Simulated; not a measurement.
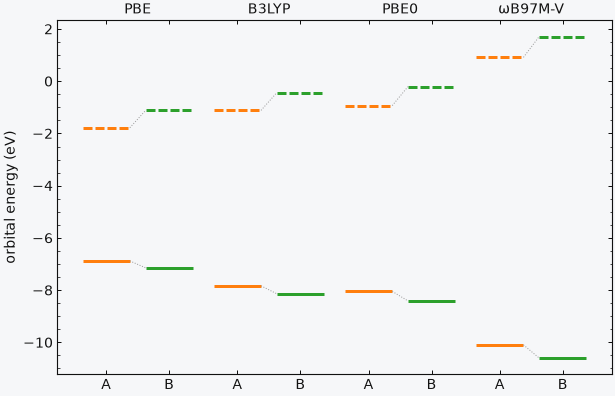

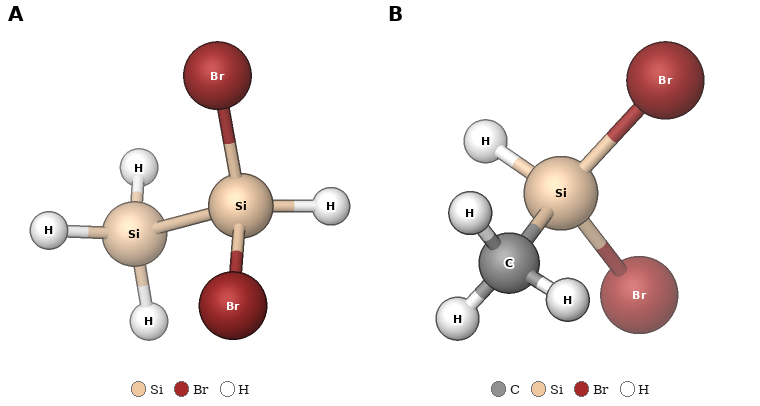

One change: A, Si₂H₄Br₂ (SMILES [SiH3][SiH](Br)Br), becomes B, CH₄Br₂Si (SMILES C[SiH](Br)Br). SiH₃ on Si is replaced by CH₃. HOMO (solid) and LUMO (dashed) computed in def2-TZVPP at PBE0-D4/def2-TZVP geometries, both minima by their frequencies, gas phase. Empty levels above zero depend strongly on the basis.

What does the change do to HOMO and LUMO?

Answer. PBE: the HOMO falls by 0.26 eV, the LUMO rises by 0.66 eV, and the separation goes from 5.10 to 6.03 eV. B3LYP: the HOMO falls by 0.30 eV, the LUMO rises by 0.68 eV, and the separation goes from 6.72 to 7.70 eV. PBE0: the HOMO falls by 0.36 eV, the LUMO rises by 0.73 eV, and the separation goes from 7.11 to 8.21 eV. ωB97M-V: the HOMO falls by 0.50 eV, the LUMO rises by 0.80 eV, and the separation goes from 11.01 to 12.31 eV.

Do the functionals agree on the effect?

Answer. They agree on the direction for both levels; the HOMO shift lies between −0.50 and −0.26 eV and the LUMO shift between 0.66 and 0.80 eV, while the separations themselves differ by up to 6.3 eV between functionals.
